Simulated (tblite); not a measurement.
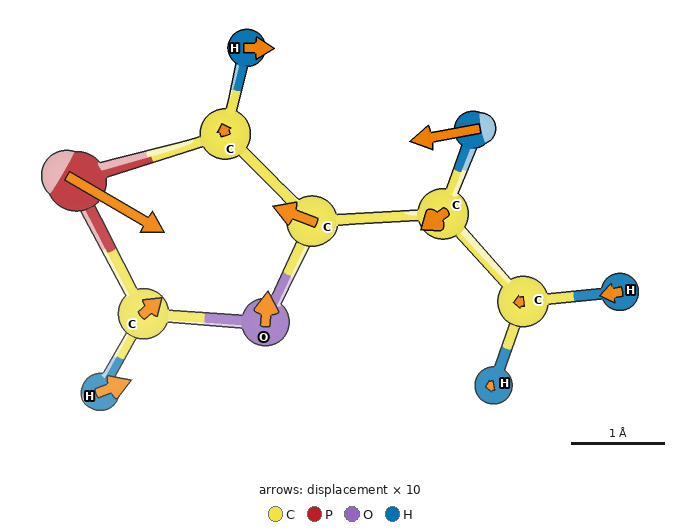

This is a relaxation of C5H5OP. The starting structure is drawn faded, the final one solid; orange arrows show the displacements, magnified 10 times. The two geometries are superimposed by the best rigid fit.

The picture is a ball-and-stick view, seen at a tilt.

These are results of GFN2-xTB geometry optimisation, gas phase (tblite), not measurements. 

Q: Which element moves most?

A: Phosphorus: up to 0.12 Å, against 0.08 Å for hydrogen.

Q: What did the optimiser do to the structure, and how much energy did it gain?

A: Over 23 geometry steps the energy falls by 10.5 kcal/mol. The largest move after the best rigid fit is that of the P atom, 0.12 Å. Largest moves by element: P 0.12 Å, H 0.08 Å, C 0.05 Å, O 0.04 Å. Some distances before and after: C–P 1.822 → 1.711 Å, C–P 1.842 → 1.759 Å, C–O 1.381 → 1.343 Å, C–C 1.408 → 1.370 Å. Bond angles that change, for instance: P–C–H 119.3° → 124.9°, C–P–C 82.2° → 86.9°, C–C–H 119.2° → 114.5°.

Time and hardware: the GFN2-xTB geometry optimisation behind this (12 atoms in its input) took 0.1 s of wall time on one thread of Arm Neoverse V2, with a peak memory of 0.18 GiB. The host was shared, so the time is rough.
